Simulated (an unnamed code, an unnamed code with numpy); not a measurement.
# SiGe ([001] superlattice of 4 + 4 atomic layers, cell built by hand): band edges, effective masses and transport, part 4 of 4

How do electrons and holes move in SiGe ([001] superlattice of 4 + 4 atomic layers, cell built by hand)? Find the band edges, their curvature and the transport coefficients against doping.

unnamed code; DFT r2SCAN, scalar-relativistic, plane waves, PAW; PAW set soft_1.

So far, gap on the ground-state mesh (eV): step 2 (a first look on a coarse mesh) 0.709; step 3 (relaxing cell and atoms, smearing width 0.02 eV) 0.550; step 4 (relaxing cell and atoms, k-mesh 8×8×4, smearing width 0.02 eV) 0.556; step 9 (k-mesh 8×8×4, smearing width 0.01 eV, other band count) 0.556.

The structure was built from a prototype and need not be the compound's stable phase.

**10. Transport from the interpolated bands (continued)**

Mean of the diagonal. The Seebeck coefficient by p-type doping:

```
p-type doping (cm^-3)  300 K (μV/K)  600 K (μV/K)  900 K (μV/K)
               1.0e17           660           218          42.3
               1.0e18           462           527           131
               3.0e18           368           468           276
               1.0e19           267           370           382
               3.0e19             -           280           330
               1.0e20           110           189           237
               3.0e20            68           119           155
               1.0e21          25.7          49.6            73
```

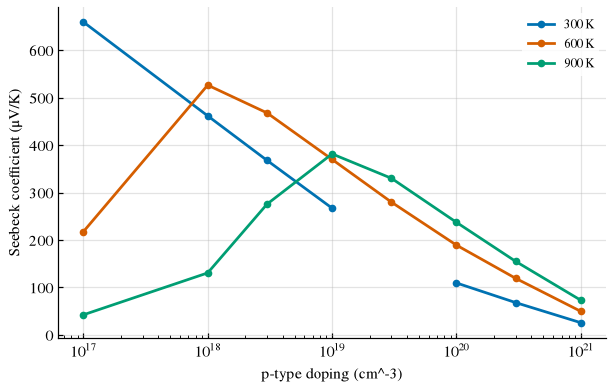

Seebeck coefficient against p-type doping.

Density of states against energy, zero at the valence-band maximum; read off at these points:

```
energy (eV)  density of states (states/eV/cell)
      -1.40                                3.43
      -1.20                                2.63
      -1.00                                1.85
      -0.80                                1.39
      -0.60                                1.63
      -0.40                                0.81
      -0.20                               0.423
       0.00                               0.033
       0.20                                   0
       0.40                                   0
       0.60                              0.0770
       0.80                                0.46
       1.00                                1.28
       1.20                                2.03
       1.34                                2.93
       1.40                                2.55
       1.60                                2.74
       1.80                                4.58
       2.00                                5.79
```

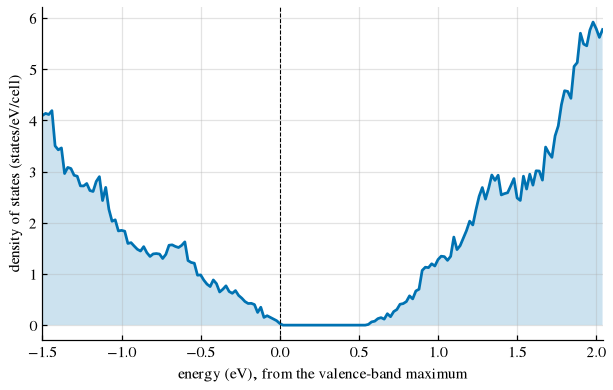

Density of states, plotted against energy.

The hot, lightly doped rows show conduction by both carriers. Its onset is set by the gap, which a semilocal level does not get right.

Settings: bands on 12×12×4 points, 965 star functions (5 a point), sums on 72×72×24; no shift of the gap.

The thermal density-of-states mass of electrons, 0.48 mₑ, agrees with 0.50 mₑ from the curvature and the valley count.

**11. Summary of results**

| Property | Result |
| --- | --- |
| gap | 0.556 eV, indirect |
| valence-band maximum | Γ |
| conduction-band minimum | Z |
| electron masses (mₑ) | 0.145, 0.275, 3.07 |
| hole masses along [100], from the top branch down (mₑ) | 1.95, 0.0698, 0.245 |
| hole masses along [001], from the top branch down (mₑ) | 0.232, 0.231, 0.0975 |
| Seebeck coefficient at 300 K, n-type 1e19 cm⁻³ (x, y, z) | -219, -219, -232 µV/K |
| Seebeck coefficient at 300 K, p-type 1e19 cm⁻³ (x, y, z) | 287, 263, 252 µV/K |

In words: SiGe ([001] superlattice of 4 + 4 atomic layers, cell built by hand) has an indirect gap of 0.56 eV at this level, from Γ to Z, with conductivity masses of 0.28 mₑ (from the curvature) for electrons and 0.40 mₑ (thermal average) for holes. The conduction valley is strongly anisotropic: its heaviest mass is 21 times its lightest. A second conduction valley lies only 0.166 eV higher and fills at high doping or temperature. At 1e20 cm⁻³ and 300 K the power factor over τ is about equal for electrons and holes. At low doping and high temperature, carriers excited across this gap cut the Seebeck coefficient and raise the Lorenz number. Between 1e17 and 1e18 cm⁻³ the Seebeck coefficient of holes falls by 198 µV/K, the (k/e) ln 10 = 198 µV/K a decade of a non-degenerate gas. Semilocal functionals usually give gaps that are too small, and light masses that are too light along with them. Spin–orbit coupling is left out, which can shift and split bands of the heavier elements. Principal masses come from a fit over all directions and scatter against single directions by up to about 15 % where the bands are not parabolic. The PAW files were made for PBE, whichever functional acts on the valence electrons. The cell was built by hand with ideal stacking and relaxed free-standing, without a substrate.

Wall times in the study that this comes from, which may hold more runs than are used here (unnamed code, r2SCAN, SiGe, 8 atoms, cutoff 500 eV), all on 4 threads of Intel Xeon at 2.50GHz (Skylake/Cascade Lake), shared host:

| run | k-mesh | dense mesh | runs | wall time |
| --- | --- | --- | --- | --- |
| SCF | 6×6×2 | – | 1 | 26 s |
| cell relaxation | 6×6×2 | – | 1 | 2.3 min |
| cell relaxation | 8×8×4 | – | 2 | 2.2 to 3.3 min each |
| SCF, dense-mesh levels and bands, from a saved state | 8×8×4 | 12×12×4 | 1 | 94 s |
| SCF and states at listed k-points, from a saved state | 8×8×4 | – | 3 | 45 s to 1.7 min each |

Each time is that of one step. Some steps read the files of earlier runs, which need not all be listed here.

[Launcher and loader lines and one remark on files are left out of these logs.]

[Logs are printed without paths, hosts, clocks, repeated set-up lines and the standing remarks that a program may print on its own settings, such as how far it seeks lower states.]

[Hosts, paths, dates, database ids (printed as entryN), source tags and the programs' standing remarks are cut or masked in the printed files.]
